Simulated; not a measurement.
Molecular dynamics, with input and output: CH9FOSi2 (part 1 of 4)

- system: CH9FOSi2
- method: RKS B3LYP/6-31G*

It belongs to a series of runs on one base structure; here: dynamics from the highest image of the converged band. Figures and captions count atoms from 1; the log counts them from 0 in places.

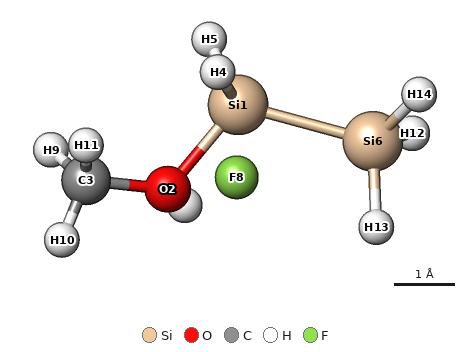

**Figure 1.** The input geometry (ball-and-stick view, seen at a tilt; atoms are numbered from 1 in the order of the input).

### Input
```yaml
crystal:
  periodic: [false, false, false]
  atoms:
    - { symbol: Si, position_ang: [-0.423537, 0.530928, 0.43212] }
    - { symbol: O, position_ang: [0.189744, -0.394024, -1.047788] }
    - { symbol: C, position_ang: [-0.51672, -0.475692, -2.295237] }
    - { symbol: H, position_ang: [-1.773851, -0.146244, 0.343506] }
    - { symbol: H, position_ang: [-0.790471, 1.949307, 0.183802] }
    - { symbol: Si, position_ang: [0.527142, -0.157753, 2.453887] }
    - { symbol: H, position_ang: [1.111032, 0.208323, -0.919764] }
    - { symbol: F, position_ang: [1.486913, 1.025114, -0.019616] }
    - { symbol: H, position_ang: [-0.553272, 0.501055, -2.788929] }
    - { symbol: H, position_ang: [-0.002299, -1.200079, -2.930297] }
    - { symbol: H, position_ang: [-1.530245, -0.821513, -2.082333] }
    - { symbol: H, position_ang: [1.424889, 0.878185, 3.026772] }
    - { symbol: H, position_ang: [1.346914, -1.369372, 2.168922] }
    - { symbol: H, position_ang: [-0.496337, -0.528237, 3.475056] }
basis:
  gaussian: { orbitals: "6-31G*" }
hamiltonian:
  xc: b3lyp
md:
  timestep: 0.5
  n_steps: 61
  ensemble: nve
  temperature: 300.0
  initial_velocities: maxwell_boltzmann
  seed: 8835
```

Run on 2 threads of Intel Xeon @ 2.50GHz (Skylake/Cascade Lake), 16 GiB of memory available, shared host.

Run as:
```bash
dft run input.yaml --threads 2 --pin off --max-ram 3072MiB --backend cpu --events-out ev --progress --plain --runs-dir out
```

### Log
```
Engine: dft, x86_64-unknown-linux-gnu
Functional definition: B3LYP
  parameter a0 = 0.2
  parameter ax = 0.72
  parameter ac = 0.81
  exchange = (1 - a0 - ax)*slater_x + ax*b88_x + a0*exact_x
  correlation = (1 - ac)*vwn_rpa_c + ac*lyp_c
1094 factors; integrals over basis functions are off by at most 5.9e-4 eV
mean field evaluation 1: about -21698.8028 eV, gradient 4.6e1 eV
mean field evaluation 2: about -21695.7786 eV, gradient 6.4e1 eV
mean field evaluation 4: about -21702.6608 eV, gradient 2.2e0 eV
mean field evaluation 8: about -21702.6895 eV, gradient 7.8e-2 eV
mean field evaluation 16: about -21702.6896 eV, gradient 1.4e-5 eV
mean field -21702.68955444 eV, -797.5591305142 hartree, gradient 1.4e-5 eV, S^2 0.000000; 0 other end points of the search recorded, 0 dependent functions left out
the calculation of the forces begins
reference -21702.68982451 eV, -797.5591404393 hartree; 30, 30 occupied and 71, 71 virtual orbitals, 1094 factors
md step     0: t =     0.00 fs  T =   300.0 K  F+E_penalty+E_count = -21702.68955444 eV  E_kin = 0.465336 eV  conserved = -21702.22421844 eV  (27 SCF iters)
these checks for a lower state are left out or cut short: starts, cluster_reference, orbital_swaps, neighbouring_geometries, increment
1094 factors; integrals over basis functions are off by at most 5.9e-4 eV
mean field -21702.68003963 eV, -797.5587808514 hartree, gradient 2.4e-5 eV, S^2 0.000000; 0 other end points of the search recorded, 0 dependent functions left out
[... from here on the field's lines of each further geometry are left out, up to the last ...]
md step     1: t =     0.50 fs  T =   294.0 K  F+E_penalty+E_count = -21702.68003963 eV  E_kin = 0.455975 eV  conserved = -21702.22406485 eV  (29 SCF iters)
md step     2: t =     1.00 fs  T =   277.0 K  F+E_penalty+E_count = -21702.65326193 eV  E_kin = 0.429619 eV  conserved = -21702.22364294 eV  (29 SCF iters)
md step     3: t =     1.50 fs  T =   253.2 K  F+E_penalty+E_count = -21702.61580090 eV  E_kin = 0.392725 eV  conserved = -21702.22307593 eV  (30 SCF iters)
md step     4: t =     2.00 fs  T =   228.2 K  F+E_penalty+E_count = -21702.57647478 eV  E_kin = 0.353930 eV  conserved = -21702.22254466 eV  (30 SCF iters)
md step     5: t =     2.50 fs  T =   207.2 K  F+E_penalty+E_count = -21702.54354041 eV  E_kin = 0.321322 eV  conserved = -21702.22221884 eV  (30 SCF iters)
md step     6: t =     3.00 fs  T =   193.4 K  F+E_penalty+E_count = -21702.52209351 eV  E_kin = 0.299913 eV  conserved = -21702.22218072 eV  (24 SCF iters)
md step     7: t =     3.50 fs  T =   187.2 K  F+E_penalty+E_count = -21702.51278717 eV  E_kin = 0.290391 eV  conserved = -21702.22239586 eV  (29 SCF iters)
md step     8: t =     4.00 fs  T =   186.7 K  F+E_penalty+E_count = -21702.51233098 eV  E_kin = 0.289588 eV  conserved = -21702.22274343 eV  (29 SCF iters)
md step     9: t =     4.50 fs  T =   188.4 K  F+E_penalty+E_count = -21702.51532797 eV  E_kin = 0.292247 eV  conserved = -21702.22308111 eV  (29 SCF iters)
md step    10: t =     5.00 fs  T =   189.0 K  F+E_penalty+E_count = -21702.51647788 eV  E_kin = 0.293176 eV  conserved = -21702.22330191 eV  (30 SCF iters)
md step    11: t =     5.50 fs  T =   186.3 K  F+E_penalty+E_count = -21702.51228238 eV  E_kin = 0.288926 eV  conserved = -21702.22335645 eV  (30 SCF iters)
md step    12: t =     6.00 fs  T =   179.6 K  F+E_penalty+E_count = -21702.50185866 eV  E_kin = 0.278606 eV  conserved = -21702.22325304 eV  (29 SCF iters)
md step    13: t =     6.50 fs  T =   170.1 K  F+E_penalty+E_count = -21702.48684751 eV  E_kin = 0.263805 eV  conserved = -21702.22304290 eV  (30 SCF iters)
md step    14: t =     7.00 fs  T =   159.8 K  F+E_penalty+E_count = -21702.47060345 eV  E_kin = 0.247798 eV  conserved = -21702.22280587 eV  (29 SCF iters)
md step    15: t =     7.50 fs  T =   151.1 K  F+E_penalty+E_count = -21702.45693086 eV  E_kin = 0.234305 eV  conserved = -21702.22262583 eV  (30 SCF iters)
md step    16: t =     8.00 fs  T =   145.8 K  F+E_penalty+E_count = -21702.44875990 eV  E_kin = 0.226200 eV  conserved = -21702.22256038 eV  (30 SCF iters)
md step    17: t =     8.50 fs  T =   144.8 K  F+E_penalty+E_count = -21702.44722698 eV  E_kin = 0.224606 eV  conserved = -21702.22262083 eV  (29 SCF iters)
md step    18: t =     9.00 fs  T =   147.4 K  F+E_penalty+E_count = -21702.45147696 eV  E_kin = 0.228703 eV  conserved = -21702.22277421 eV  (25 SCF iters)
md step    19: t =     9.50 fs  T =   152.3 K  F+E_penalty+E_count = -21702.45916096 eV  E_kin = 0.236196 eV  conserved = -21702.22296455 eV  (29 SCF iters)
md step    20: t =    10.00 fs  T =   157.4 K  F+E_penalty+E_count = -21702.46731649 eV  E_kin = 0.244182 eV  conserved = -21702.22313426 eV  (29 SCF iters)
md step    21: t =    10.50 fs  T =   161.2 K  F+E_penalty+E_count = -21702.47330735 eV  E_kin = 0.250077 eV  conserved = -21702.22323080 eV  (30 SCF iters)
md step    22: t =    11.00 fs  T =   162.8 K  F+E_penalty+E_count = -21702.47566972 eV  E_kin = 0.252456 eV  conserved = -21702.22321398 eV  (29 SCF iters)
md step    23: t =    11.50 fs  T =   162.2 K  F+E_penalty+E_count = -21702.47472400 eV  E_kin = 0.251649 eV  conserved = -21702.22307485 eV  (29 SCF iters)
md step    24: t =    12.00 fs  T =   161.0 K  F+E_penalty+E_count = -21702.47265361 eV  E_kin = 0.249792 eV  conserved = -21702.22286171 eV  (29 SCF iters)
md step    25: t =    12.50 fs  T =   161.2 K  F+E_penalty+E_count = -21702.47271498 eV  E_kin = 0.250038 eV  conserved = -21702.22267690 eV  (29 SCF iters)
md step    26: t =    13.00 fs  T =   164.4 K  F+E_penalty+E_count = -21702.47765987 eV  E_kin = 0.255029 eV  conserved = -21702.22263100 eV  (29 SCF iters)
md step    27: t =    13.50 fs  T =   171.0 K  F+E_penalty+E_count = -21702.48807964 eV  E_kin = 0.265305 eV  conserved = -21702.22277459 eV  (30 SCF iters)
md step    28: t =    14.00 fs  T =   179.6 K  F+E_penalty+E_count = -21702.50166059 eV  E_kin = 0.278598 eV  conserved = -21702.22306258 eV  (29 SCF iters)
md step    29: t =    14.50 fs  T =   187.3 K  F+E_penalty+E_count = -21702.51387739 eV  E_kin = 0.290500 eV  conserved = -21702.22337706 eV  (30 SCF iters)
md step    30: t =    15.00 fs  T =   191.0 K  F+E_penalty+E_count = -21702.51979586 eV  E_kin = 0.296208 eV  conserved = -21702.22358791 eV  (27 SCF iters)
md step    31: t =    15.50 fs  T =   188.6 K  F+E_penalty+E_count = -21702.51608242 eV  E_kin = 0.292473 eV  conserved = -21702.22360903 eV  (27 SCF iters)
md step    32: t =    16.00 fs  T =   179.8 K  F+E_penalty+E_count = -21702.50236366 eV  E_kin = 0.278940 eV  conserved = -21702.22342342 eV  (27 SCF iters)
md step    33: t =    16.50 fs  T =   166.6 K  F+E_penalty+E_count = -21702.48152435 eV  E_kin = 0.258446 eV  conserved = -21702.22307792 eV  (28 SCF iters)
md step    34: t =    17.00 fs  T =   152.3 K  F+E_penalty+E_count = -21702.45897316 eV  E_kin = 0.236305 eV  conserved = -21702.22266810 eV  (24 SCF iters)
md step    35: t =    17.50 fs  T =   141.1 K  F+E_penalty+E_count = -21702.44113624 eV  E_kin = 0.218823 eV  conserved = -21702.22231303 eV  (24 SCF iters)
md step    36: t =    18.00 fs  T =   136.3 K  F+E_penalty+E_count = -21702.43358176 eV  E_kin = 0.211459 eV  conserved = -21702.22212317 eV  (25 SCF iters)
md step    37: t =    18.50 fs  T =   140.0 K  F+E_penalty+E_count = -21702.43928959 eV  E_kin = 0.217125 eV  conserved = -21702.22216474 eV  (25 SCF iters)
md step    38: t =    19.00 fs  T =   151.6 K  F+E_penalty+E_count = -21702.45761985 eV  E_kin = 0.235185 eV  conserved = -21702.22243460 eV  (24 SCF iters)
md step    39: t =    19.50 fs  T =   168.6 K  F+E_penalty+E_count = -21702.48436360 eV  E_kin = 0.261504 eV  conserved = -21702.22285925 eV  (27 SCF iters)
md step    40: t =    20.00 fs  T =   186.7 K  F+E_penalty+E_count = -21702.51288951 eV  E_kin = 0.289569 eV  conserved = -21702.22332035 eV  (27 SCF iters)
md step    41: t =    20.50 fs  T =   201.4 K  F+E_penalty+E_count = -21702.53601458 eV  E_kin = 0.312327 eV  conserved = -21702.22368717 eV  (27 SCF iters)
md step    42: t =    21.00 fs  T =   209.0 K  F+E_penalty+E_count = -21702.54805771 eV  E_kin = 0.324206 eV  conserved = -21702.22385214 eV  (27 SCF iters)
md step    43: t =    21.50 fs  T =   208.1 K  F+E_penalty+E_count = -21702.54652897 eV  E_kin = 0.322771 eV  conserved = -21702.22375809 eV  (27 SCF iters)
md step    44: t =    22.00 fs  T =   199.6 K  F+E_penalty+E_count = -21702.53299838 eV  E_kin = 0.309576 eV  conserved = -21702.22342198 eV  (27 SCF iters)
md step    45: t =    22.50 fs  T =   186.9 K  F+E_penalty+E_count = -21702.51277693 eV  E_kin = 0.289829 eV  conserved = -21702.22294758 eV  (27 SCF iters)
md step    46: t =    23.00 fs  T =   174.6 K  F+E_penalty+E_count = -21702.49327130 eV  E_kin = 0.270769 eV  conserved = -21702.22250255 eV  (24 SCF iters)
md step    47: t =    23.50 fs  T =   167.1 K  F+E_penalty+E_count = -21702.48138234 eV  E_kin = 0.259126 eV  conserved = -21702.22225676 eV  (24 SCF iters)
md step    48: t =    24.00 fs  T =   166.7 K  F+E_penalty+E_count = -21702.48091097 eV  E_kin = 0.258609 eV  conserved = -21702.22230157 eV  (24 SCF iters)
md step    49: t =    24.50 fs  T =   173.1 K  F+E_penalty+E_count = -21702.49117347 eV  E_kin = 0.268571 eV  conserved = -21702.22260233 eV  (24 SCF iters)
md step    50: t =    25.00 fs  T =   183.4 K  F+E_penalty+E_count = -21702.50752717 eV  E_kin = 0.284509 eV  conserved = -21702.22301772 eV  (27 SCF iters)
md step    51: t =    25.50 fs  T =   193.5 K  F+E_penalty+E_count = -21702.52351572 eV  E_kin = 0.300142 eV  conserved = -21702.22337416 eV  (27 SCF iters)
md step    52: t =    26.00 fs  T =   199.9 K  F+E_penalty+E_count = -21702.53354563 eV  E_kin = 0.310005 eV  conserved = -21702.22354040 eV  (27 SCF iters)
md step    53: t =    26.50 fs  T =   200.8 K  F+E_penalty+E_count = -21702.53493719 eV  E_kin = 0.311466 eV  conserved = -21702.22347141 eV  (27 SCF iters)
md step    54: t =    27.00 fs  T =   196.9 K  F+E_penalty+E_count = -21702.52867439 eV  E_kin = 0.305466 eV  conserved = -21702.22320826 eV  (27 SCF iters)
md step    55: t =    27.50 fs  T =   190.8 K  F+E_penalty+E_count = -21702.51880199 eV  E_kin = 0.295949 eV  conserved = -21702.22285325 eV  (27 SCF iters)
md step    56: t =    28.00 fs  T =   185.9 K  F+E_penalty+E_count = -21702.51083719 eV  E_kin = 0.288304 eV  conserved = -21702.22253318 eV  (26 SCF iters)
md step    57: t =    28.50 fs  T =   185.3 K  F+E_penalty+E_count = -21702.50978834 eV  E_kin = 0.287433 eV  conserved = -21702.22235567 eV  (24 SCF iters)
md step    58: t =    29.00 fs  T =   190.9 K  F+E_penalty+E_count = -21702.51846058 eV  E_kin = 0.296087 eV  conserved = -21702.22237377 eV  (24 SCF iters)
md step    59: t =    29.50 fs  T =   202.5 K  F+E_penalty+E_count = -21702.53660418 eV  E_kin = 0.314031 eV  conserved = -21702.22257344 eV  (24 SCF iters)
md step    60: t =    30.00 fs  T =   218.0 K  F+E_penalty+E_count = -21702.56110572 eV  E_kin = 0.338216 eV  conserved = -21702.22289004 eV  (27 SCF iters)
the calculation of the forces begins
reference -21702.58725859 eV, -797.5553712112 hartree; 30, 30 occupied and 71, 71 virtual orbitals, 1094 factors
1094 factors; integrals over basis functions are off by at most 6.7e-4 eV
mean field evaluation 448: about -21702.5870 eV, gradient 3.7e-2 eV
mean field -21702.58698835 eV, -797.5553612799 hartree, gradient 8.2e-5 eV, S^2 0.000000; 1 other end points of the search recorded, 0 dependent functions left out
the calculation of the forces begins
reference -21702.58725859 eV, -797.5553712111 hartree; 30, 30 occupied and 71, 71 virtual orbitals, 1094 factors
md step    61: t =    30.50 fs  T =   234.5 K  F+E_penalty+E_count = -21702.58698835 eV  E_kin = 0.363749 eV  conserved = -21702.22323954 eV  (26 SCF iters)
```

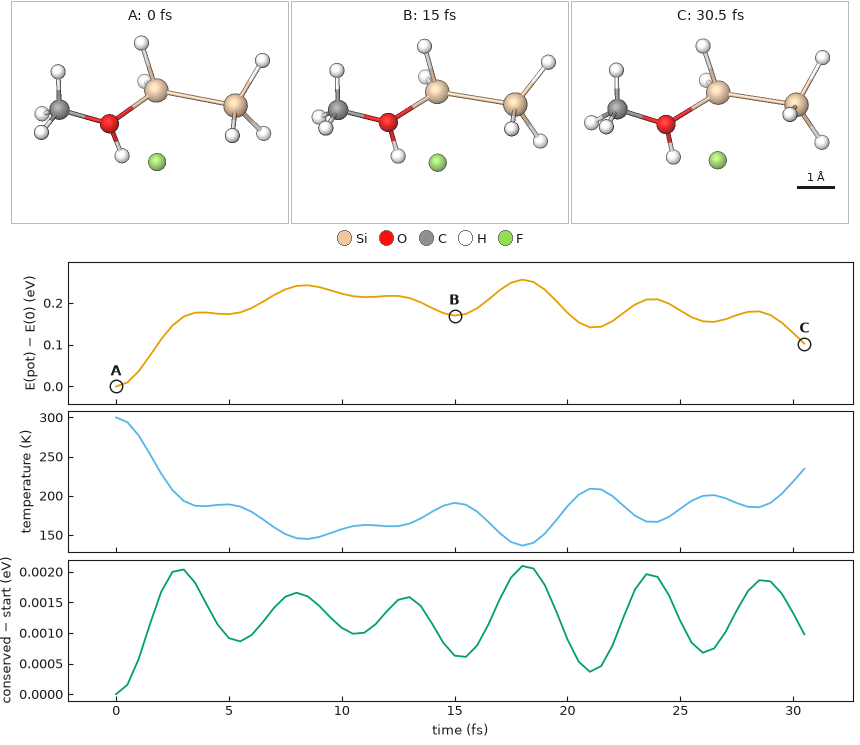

**Figure 2.** Frames of the molecular dynamics (ball-and-stick, seen at a tilt) above the curves, on which the letters mark them. The trajectory kept here has 62 frames over 30.5 fs. The temperature starts at 300 K, ranges from 136 to 300 K and averages 183 K over the second half. The potential energy ends 0.103 eV above its first value. The conserved quantity stays within 0.0021 eV. After an unweighted best fit of the last frame on the first, the root-mean-square displacement is 0.25 Å, and H13 has moved furthest (0.42 Å).

```
Total energy: -21702.58725859 eV, -797.5553712111 hartree
Atom 0 at    -0.357018     0.539324     0.471074 Å, force     0.610188     0.716528    -0.527213 eV/Å
Atom 1 at     0.182572    -0.291209    -1.144246 Å, force     0.526148     0.236246    -0.273750 eV/Å
Atom 2 at    -0.539995    -0.589438    -2.344092 Å, force     1.173240    -0.505225    -1.247306 eV/Å
Atom 3 at    -1.677304    -0.205440     0.372122 Å, force     0.063086    -0.100119    -0.054793 eV/Å
Atom 4 at    -0.824660     1.931891     0.241659 Å, force    -0.106871     0.033566     0.105554 eV/Å
Atom 5 at     0.524676    -0.181158     2.484345 Å, force    -0.870633    -0.418121    -0.222327 eV/Å
Atom 6 at     1.083803     0.253101    -1.164066 Å, force    -0.932916    -0.436314     0.223904 eV/Å
Atom 7 at     1.430376     1.073354     0.009804 Å, force    -0.314075    -0.101983     0.181857 eV/Å
Atom 8 at    -0.381686     0.193836    -3.125334 Å, force    -0.313273    -0.240863     0.729554 eV/Å
Atom 9 at    -0.103127    -1.530332    -2.764875 Å, force    -0.496043     0.515150     0.343449 eV/Å
Atom 10 at    -1.587559    -0.731677    -2.111901 Å, force    -0.227211     0.081375     0.160748 eV/Å
Atom 11 at     1.666418     0.617910     2.916874 Å, force     0.443347     0.041093     0.268784 eV/Å
Atom 12 at     0.799678    -1.630966     2.237961 Å, force     0.368755     0.097070     0.119677 eV/Å
Atom 13 at    -0.567106    -0.194441     3.498975 Å, force     0.076259     0.081597     0.191863 eV/Å
Dipole moment:    -0.184008    -0.272643    -0.731728 e Å
```

### Trajectory as extended XYZ (Å, eV, eV/Å), 56 of the 62 frames kept, from step=0 to step=61
```
14
Properties=species:S:1:pos:R:3:forces:R:3 step=0 time_fs=0.0 energy=-21702.68955 temperature=300.0
Si   -0.4235    0.5309    0.4321    0.0171   0.0073  -0.0156
O     0.1897   -0.3940   -1.0478    0.0054  -0.0071   0.0212
C    -0.5167   -0.4757   -2.2952   -0.0042   0.0086  -0.0055
H    -1.7739   -0.1462    0.3435    0.0006  -0.0050   0.0038
H    -0.7905    1.9493    0.1838   -0.0012   0.0000   0.0006
Si    0.5271   -0.1578    2.4539   -0.0141  -0.0038   0.0006
H     1.1110    0.2083   -0.9198   -0.0108  -0.0136  -0.0239
F     1.4869    1.0251   -0.0196    0.0040   0.0102   0.0116
H    -0.5533    0.5011   -2.7889    0.0000   0.0006   0.0020
H    -0.0023   -1.2001   -2.9303   -0.0001   0.0007   0.0005
H    -1.5302   -0.8215   -2.0823   -0.0001   0.0012  -0.0004
H     1.4249    0.8782    3.0268   -0.0025   0.0028  -0.0017
H     1.3469   -1.3694    2.1689    0.0033   0.0011   0.0033
H    -0.4963   -0.5282    3.4751    0.0029  -0.0029   0.0034
14
Properties=species:S:1:pos:R:3:forces:R:3 step=1 time_fs=0.5 energy=-21702.68004 temperature=294.0
Si   -0.4223    0.5305    0.4324    0.0365   0.0062  -0.0195
O     0.1875   -0.3923   -1.0487    0.1675   0.1033   0.0312
C    -0.5168   -0.4764   -2.2950   -0.3640  -0.2557   0.2520
H    -1.7700   -0.1543    0.3490    0.0061   0.0075  -0.0077
H    -0.7963    1.9476    0.1874    0.0056  -0.0015  -0.0042
Si    0.5255   -0.1578    2.4537    0.0019  -0.2337  -0.0656
H     1.1166    0.2078   -0.9331   -0.1628  -0.0478   0.0912
F     1.4883    1.0269   -0.0190   -0.0369  -0.0303  -0.0392
H    -0.5423    0.4830   -2.7996   -0.0666   0.3755  -0.0887
H    -0.0011   -1.1944   -2.9205    0.1180  -0.2771  -0.1665
H    -1.5394   -0.8257   -2.0836    0.2834   0.1195  -0.0638
H     1.4297    0.8602    3.0191    0.1171   0.1742   0.0756
H     1.3528   -1.3735    2.1700   -0.0937   0.0791   0.0186
H    -0.4906   -0.5183    3.4854   -0.0120  -0.0193  -0.0134
14
Properties=species:S:1:pos:R:3:forces:R:3 step=2 time_fs=1.0 energy=-21702.65326 temperature=277.0
Si   -0.4211    0.5300    0.4327    0.0540   0.0071  -0.0214
O     0.1852   -0.3906   -1.0495    0.3229   0.2090   0.0382
C    -0.5170   -0.4772   -2.2948   -0.6867  -0.4922   0.4889
H    -1.7661   -0.1623    0.3544    0.0120   0.0202  -0.0193
H    -0.8021    1.9459    0.1909    0.0125  -0.0038  -0.0090
Si    0.5240   -0.1578    2.4535    0.0099  -0.4525  -0.1261
H     1.1218    0.2072   -0.9463   -0.3075  -0.0807   0.2023
F     1.4896    1.0286   -0.0184   -0.0777  -0.0682  -0.0860
H    -0.5315    0.4658   -2.8104   -0.1269   0.7268  -0.1785
H     0.0004   -1.1894   -2.9112    0.2307  -0.5460  -0.3220
H    -1.5479   -0.8296   -2.0850    0.5297   0.2244  -0.1180
H     1.4347    0.8427    3.0116    0.2378   0.3410   0.1508
H     1.3584   -1.3774    2.1712   -0.1858   0.1494   0.0317
H    -0.4848   -0.5084    3.4958   -0.0250  -0.0345  -0.0317
```

The B3LYP/6-31G* dynamics run behind this (14 atoms in its input) needed 4 min of wall time on 2 threads of Intel Xeon Platinum 8259CL (Skylake/Cascade Lake). The machine was shared with other jobs. The program was a development build.
